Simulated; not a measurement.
# Quasiparticle gap of ZrS2 (2H monolayer)

How far does one-shot GW move the HSE06 gap of ZrS2 (2H monolayer)?

Main program and level: unnamed code; HSE06, then G0W0 on it, plane waves, PAW.

### 1. Starting point

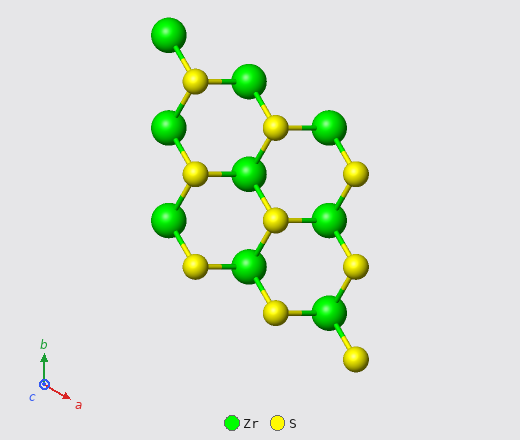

Start, viewed from above; zirconium green, sulfur yellow. 3×3×1 cells are drawn.

The cell holds 3 atoms: 1 Zr and 2 S. Its edges and angles: a = 3.525 Å, b = 3.525 Å, c = 29.500 Å, α = 90.0°, β = 90.0°, γ = 120.0°. Vacuum lies along c.

The structure was relaxed with PBEsol. The runs that relaxed it are not among those shown. The Coulomb interaction is cut off across the vacuum.

### 2. HSE06 levels on the mesh and at the corners of the zone

The screened hybrid is the usual rung above semilocal functionals: a quarter of exact exchange, cut off beyond a few ångström.

This step: DFT, HSE06, plane waves, PAW; PAW set soft_1.

input.yaml reads:

```yaml
crystal:
  lattice:
    - [3.5252198876, 0.0, 0.0]
    - [-1.7626099438, 3.0529299766, 0.0]
    - [0.0, 0.0, 29.5]
  atoms:
    - { symbol: Zr, position: [0.3333333333, 0.6666666667, 0.5] }
    - { symbol: S, position: [0.6666666667, 0.3333333333, 0.5531178447] }
    - { symbol: S, position: [0.6666666667, 0.3333333333, 0.4468821553] }
  periodic: [true, true, false]
kpoints:
  mp_grid: { grid: [6, 6, 1] }
  band_path:
    path:
      - [0.0, 0.0, 0.0]
      - [0.5, 0.0, 0.0]
      - [0.3333333333, 0.3333333333, 0.0]
      - [0.1333333333, 0.1333333333, 0.0]
      - [0.4, 0.0, 0.0]
      - [0.2, 0.2, 0.0]
    npoints: 1
hamiltonian:
  xc: hse06
  pseudopotentials: { kind: paw, paw: { folder: soft_1 } }
scf:
  occupations: { method: fixed }
  n_extra_bands: 5
  convergence: { dr2_threshold: 1.0e-10 }
output:
  eigenvalues: true
```

Command:

```
dft run input.yaml --threads 4 --pin off --max-ram 17510MiB --backend cpu --events-out ev --progress --plain --runs-dir out
```

Numbers of over 12 decimals in the logs are rounded to 6 here.

The program printed:

```text
scf.n_extra_bands = 5 over 12 filled bands (N_el = 24.0): the run solves 17 bands
Engine: dft, aarch64-unknown-linux-gnu
Pseudopotentials: kind: paw
Pseudopotential: Zr, paw, valence charge 12, recommended cutoff 420 eV (normal), soft_1/Zr.paw
Pseudopotential: S, paw, valence charge 6, recommended cutoff 420 eV (normal), soft_1/S.paw
Functional definition: HSE06
  parameter a = 0.25
  parameter omega = 0.11/bohr
  exchange = pbe_x - a*pbe_x_sr(omega) + a*exact_x_sr(omega)
  correlation = pbe_c
davidson cushion auto → on  (no smearing: the cushion is to keep the highest requested band from converging to the state above it; pin scf.eigensolver.cushion to override)
Crystal: 3 atoms, lattice volume = 317.486 Å³
Basis set: ecut = 420 eV, 6153 PW (Γ)
Bands: 17, of which v1, the nominal top of the filled ones, is band 12 counted from 1 (11 counted from 0)
Symmetry: 12 space group operations
Space group: P-6m2 (ITA 187), of the structure as read, at distance tolerance 6.8e-5 Å
k-points: 7 of 36 (time reversal used)
Non-local potential: Zr, projectors of the file, l = 0: 3, l = 1: 2, l = 2: 2, l = 3: 1
Non-local potential: S, projectors of the file, l = 0: 2, l = 1: 2, l = 2: 1
PAW form: soft (Blöchl's): semilocal exchange-correlation on the pseudo side does not see the compensation charge
PAW frozen core: Zr, regenerated for the run's functional, and the local potential with it (the file was generated under x = pbe(κ = 0.804, μ = 0.219515), c = pbe(β = 0.066725))
PAW frozen core: S, regenerated for the run's functional, and the local potential with it (the file was generated under x = pbe(κ = 0.804, μ = 0.219515), c = pbe(β = 0.066725))
PAW one-centre angular grid: Zr, 590 points (default); XC on 64 Gauss nodes
PAW one-centre angular grid: S, 110 points (default); XC on 64 Gauss nodes
Initial density: superposition of atomic densities (neutral atoms: chi_scale 0, normalization atom)
Initial wavefunctions: pseudopotential atomic-orbital guess
Functional: x = pbe(κ = 0.804, μ = 0.219515), c = pbe(β = 0.066725), warm-up for x = pbe(κ = 0.804, μ = 0.219515) + 0.25 (exact − pbe) at short range (hse, ω = 0.207870 Å⁻¹), c = pbe(β = 0.066725); HSE06 as pw.x's `hse` composes it (authors' and Libxc's form: `xc: wpbeh`)
iter 1 solved again at ethr=1.16e-2 eV; its pass at ethr=1.00e-1 eV (dr2=2.78e0 eV) is discarded
SCF iter   1: F=—  HF=-5992.852637 eV  |F-HF|=—  |Δ(HF+E_count)|=         —  Δρ=2.30e-2  dr2=2.77e0  ethr=1.16e-2  ⟨swp⟩=2.7  Hψ=649  notcnv=0
preconditioner: auto → none  [insulator: Δε(μ)=1.697 eV  Ē_g=8.860 eV  n_scr=16 (ndim 8)  ℏωp=8.3 eV  f_vac=0.753]
SCF iter   2: F=—  HF=-5992.359700 eV  |F-HF|=—  |Δ(HF+E_count)|=   4.93e-1  Δρ=1.52e-2  dr2=1.81e0  ethr=1.15e-2  ⟨swp⟩=3.1  Hψ=345  notcnv=0
SCF iter   3: F=—  HF=-5992.175694 eV  |F-HF|=—  |Δ(HF+E_count)|=   1.84e-1  Δρ=8.13e-3  dr2=5.99e-1  ethr=7.56e-3  ⟨swp⟩=3.0  Hψ=310  notcnv=0
SCF iter   4: F=—  HF=-5992.088387 eV  |F-HF|=—  |Δ(HF+E_count)|=   8.73e-2  Δρ=4.14e-3  dr2=9.09e-2  ethr=2.49e-3  ⟨swp⟩=2.0  Hψ=266  notcnv=0
iter 5 solved again at ethr=6.28e-6 eV; its pass at ethr=3.79e-4 eV (dr2=1.51e-3 eV) is discarded
SCF iter   5: F=—  HF=-5992.080419 eV  |F-HF|=—  |Δ(HF+E_count)|=   7.97e-3  Δρ=7.81e-4  dr2=1.87e-3  ethr=6.28e-6  ⟨swp⟩=4.3  Hψ=697  notcnv=0
eigensolver tolerance schedule calibrated: the retry pair's looser diagonalisation under-reported the residual by θ = 0.20 (0.11/decade); ethr = c·dr2/N_el runs at the constant in force after the calibration composes with the one it found (an armed cap, an earlier calibration), c = 8.2e-2
SCF iter   6: F=—  HF=-5992.080396 eV  |F-HF|=—  |Δ(HF+E_count)|=   2.31e-5  Δρ=2.35e-4  dr2=2.97e-4  ethr=6.28e-6  ⟨swp⟩=2.0  Hψ=266  notcnv=0
SCF iter   7: F=-5992.080378 eV  HF=-5992.080379 eV  |F-HF|=7.14e-7  |Δ(HF+E_count)|=   1.67e-5  Δρ=3.00e-5  dr2=2.01e-6  ethr=1.02e-6  ⟨swp⟩=4.0  Hψ=336  notcnv=0
SCF 1 stopped early in 7 iterations: F = -5992.080378 eV  dr2 = 2.01e-6
  greatest PAW one-centre occupation: 0.997 electrons in one spin orbital (limit 2), on the Zr atom at site 0 (counted from 0), in its partial waves of l = 0
Initial density: handed on by an earlier stage of this run
Initial wavefunctions: those handed on with the density
Functional: x = pbe(κ = 0.804, μ = 0.219515) + 0.25 (exact − pbe) at short range (hse, ω = 0.207870 Å⁻¹), c = pbe(β = 0.066725); HSE06 as pw.x's `hse` composes it (authors' and Libxc's form: `xc: wpbeh`)
Exchange kernel: α = 0.2500, screened, ω = 0.2079 Å⁻¹, Wigner–Seitz truncation, v(0) = 1046.1214 eV·Å³, q-mesh 6×6×1, nearest image of the exchange supercell L = 21.15 Å, pair-density grid 18×18×125, without the augmentation charges, whose exchange is taken in its separable form by FFT convolution over the k-point mesh (sized by the pseudopotential files, 24×24×200 at the most), smooth part of the exact exchange by density-matrix convolution
Frozen-core exchange: fock
SCF iter   1: F=—  HF=-5995.722101 eV  |F-HF|=—  |Δ(HF+E_count)|=         —  Δρ=4.18e-3  dr2=1.81e-1  ethr=8.39e-8  ⟨swp⟩=10.6  Hψ=845  notcnv=0
preconditioner: auto → none  [insulator: Δε(μ)=2.063 eV  Ē_g=9.843 eV  n_scr=16 (ndim 8)  ℏωp=8.3 eV  f_vac=0.761]
[...]
SCF iter   5: F=—  HF=-5995.690586 eV  |F-HF|=—  |Δ(HF+E_count)|=   3.15e-4  Δρ=1.04e-4  dr2=1.13e-4  ethr=2.80e-8  ⟨swp⟩=4.7  Hψ=472  notcnv=0
SCF iter   6: F=-5995.690559 eV  HF=-5995.690563 eV  |F-HF|=3.49e-6  |Δ(HF+E_count)|=   2.31e-5  Δρ=1.80e-5  dr2=5.09e-6  ethr=2.80e-8  ⟨swp⟩=4.1  Hψ=396  notcnv=0
SCF 2 stopped early in 6 iterations: F = -5995.690559 eV  dr2 = 5.09e-6
  greatest PAW one-centre occupation: 0.999 electrons in one spin orbital (limit 2), on the Zr atom at site 0 (counted from 0), in its partial waves of l = 0
hybrid outer 1: dexx = +1.126e-2 eV, tail = 1.67e-5 eV
Exchange kernel: α = 0.2500, screened, ω = 0.2079 Å⁻¹, Wigner–Seitz truncation, v(0) = 1046.1214 eV·Å³, q-mesh 6×6×1, nearest image of the exchange supercell L = 21.15 Å, pair-density grid 18×18×125, without the augmentation charges, whose exchange is taken in its separable form by FFT convolution over the k-point mesh (sized by the pseudopotential files, 24×24×200 at the most), smooth part of the exact exchange by density-matrix convolution
Frozen-core exchange: fock
SCF iter   1: F=—  HF=-5995.690495 eV  |F-HF|=—  |Δ(HF+E_count)|=         —  Δρ=1.38e-5  dr2=9.28e-7  ethr=3.48e-7  ⟨swp⟩=2.1  Hψ=267  notcnv=0
preconditioner: auto → none  [insulator: Δε(μ)=1.893 eV  Ē_g=9.662 eV  n_scr=16 (ndim 8)  ℏωp=8.3 eV  f_vac=0.762]
SCF iter   2: F=—  HF=-5995.690495 eV  |F-HF|=—  |Δ(HF+E_count)|=   5.43e-8  Δρ=6.75e-6  dr2=2.19e-7  ethr=3.19e-9  ⟨swp⟩=4.1  Hψ=392  notcnv=0
SCF iter   3: F=—  HF=-5995.690495 eV  |F-HF|=—  |Δ(HF+E_count)|=   2.70e-7  Δρ=3.21e-6  dr2=1.15e-7  ethr=6.71e-10  ⟨swp⟩=3.6  Hψ=331  notcnv=0
SCF iter   4: F=—  HF=-5995.690495 eV  |F-HF|=—  |Δ(HF+E_count)|=   2.05e-8  Δρ=1.09e-6  dr2=1.38e-8  ethr=4.47e-10  ⟨swp⟩=2.0  Hψ=266  notcnv=0
iter 5 solved again at ethr=1.00e-12 eV; its pass at ethr=5.44e-11 eV (dr2=1.70e-10 eV) is discarded
SCF iter   5: F=—  HF=-5995.690495 eV  |F-HF|=—  |Δ(HF+E_count)|=   1.80e-9  Δρ=1.82e-7  dr2=1.41e-9  ethr=1.00e-12  ⟨swp⟩=3.9  Hψ=698  notcnv=0
eigensolver tolerance schedule: the retry pair's looser diagonalisation over-reported the residual by 0.14 of it (diagonalisation noise at 0.14 of the residual, at the tolerance the schedule requests for it); recorded, not acted on — ethr = c·dr2/N_el stays at c = 1.0e-1
SCF iter   6: F=—  HF=-5995.690495 eV  |F-HF|=—  |Δ(HF+E_count)|=   7.94e-9  Δρ=5.60e-7  dr2=3.08e-9  ethr=1.00e-12  ⟨swp⟩=5.3  Hψ=466  notcnv=0
SCF iter   7: F=-5995.690495 eV  HF=-5995.690495 eV  |F-HF|=3.91e-11  |Δ(HF+E_count)|=  6.62e-10  Δρ=7.14e-8  dr2=5.30e-11  ethr=1.00e-12  ⟨swp⟩=4.0  Hψ=390  notcnv=0
SCF 3 converged in 7 iterations: F = -5995.690495 eV  dr2 = 5.30e-11
hybrid outer 2: dexx = +3.483e-7 eV, tail = 1.97e-9 eV, Δε = 4.82e-3 eV (about 5.93e-5 eV left of the loop's levels)
NSCF: frozen V_eff on 6 k-points
hybrid SCF converged: 2 outer / 13 inner (+7 warm-up), last move |dexx| = 3.48e-7 eV, tail = 1.97e-9 eV
Stability not checked: this state was not tested for a lower state beside it, because the functional holds exact exchange (a hybrid, or Hartree-Fock), whose exchange loop this test does not read (fock_operator; see scf.lower_state_search)
Free energy (F): -5995.690495 eV
Frozen-core exchange: fock
Harris-Foulkes:  -5995.690495 eV  (|F-HF|=3.91e-11)
Internal energy: -5995.690495 eV  (E = F + TS)
E sigma→0 (E₀):  -5995.690495 eV
Fermi energy:    -7.614102 eV
--- Per-component energies (eV) ---
  E_band       = -529.886446
  E_kinetic    = 526.882911
  E_local      = -29769.591234  (includes V_loc(G=0)·N_el)
  E_nonlocal   = 140.843833
  E_hartree    = 14534.713813
  E_xc         = -268.200739
  E_vxc        = -279.676121  (∫ρ·V_xc dr)
  E_exx        = -54.148861  (= α·E_x^exact, valence–valence)
  E_paw        = -4194.702455  (= ΣΔE_a)
  E_vpaw       = -109.475652  (= ΣTr[D̂ρ^β])
  E_aug_tail   = -0.000024  (compensation charges beyond the density's cutoff)
  E_ewald      = 13089.093061
  E_core_change = -0.580800  (= ΣΔE_core)
  E_smearing   = -0.000000  (= −TS)
  E_closure    = -0.000000  (closes the sum)
  Σ components = -5995.690495   (vs F -5995.690495, Δ=1.82e-12)
--- Band table (eV; the first three rows and the last of 7) ---
  k-point 0: bands = [... 8 lower, -9.1892, -8.1334, -8.1334, -7.9172, -4.0516, -2.7242, -2.7242, -2.4581, ... 1 higher]
  k-point 1: bands = [... 8 lower, -9.1328, -8.9173, -8.6000, -7.6285, -4.7216, -2.6704, -2.5957, -2.4994, ... 1 higher]
  k-point 2: bands = [... 8 lower, -10.2697, -9.3121, -8.4047, -7.8766, -5.6879, -2.4969, -2.0575, -1.8893, ... 1 higher]
  k-point 6: bands = [... 8 lower, -10.3360, -10.1619, -9.1567, -8.2309, -5.0066, -3.2272, -1.2320, -1.0053, ... 1 higher]
  the weakly bound empty levels are not read free of the cell's end (exact_exchange)
```

Run time: 59 s. Hardware: 4 threads of Arm Neoverse V1, shared host; peak memory 3.8 GiB.

In the SCF lines HF is the Harris–Foulkes energy and dr2 the Hartree energy of the density residual, in eV; the loop may stop once dr2 is under the threshold and the program's other checks hold. Hψ counts applications of the Hamiltonian.

This step gave:

| Property | Result |
| --- | --- |
| gap | 1.800 eV |
| valence top at | k = (0.133, 0.133, 0.000) |
| conduction bottom at | k = (0.400, 0.000, 0.000) |
| least direct gap | 2.094 eV |
| cell height | 29.5 Å |
| thickness between outer atoms | 3.134 Å |
| ionisation potential (top face) | 7.562 eV |
| electron affinity (top face) | 5.762 eV |
| exact-exchange fraction | 0.25 |

The gap is indirect, with the least direct gap 0.29 eV higher.

[end of part 1 of 2]

[Paths, hosts, dates, memory and timing lines, banners, echoed tables and standing remarks are left out of the program output.]

[Logs are printed without paths, hosts, clocks, repeated set-up lines and the standing remarks that a program may print on its own settings, such as how far it seeks lower states.]

[Runs of the session that timed out or met a known fault of the program may be left out.]

[Cells called generated may have been cut or substituted from an entry of the Crystallography Open Database or the Materials Project.]

[Hosts, paths, dates, database ids (printed as entryN), source tags and the programs' standing remarks are cut or masked in the printed files.]
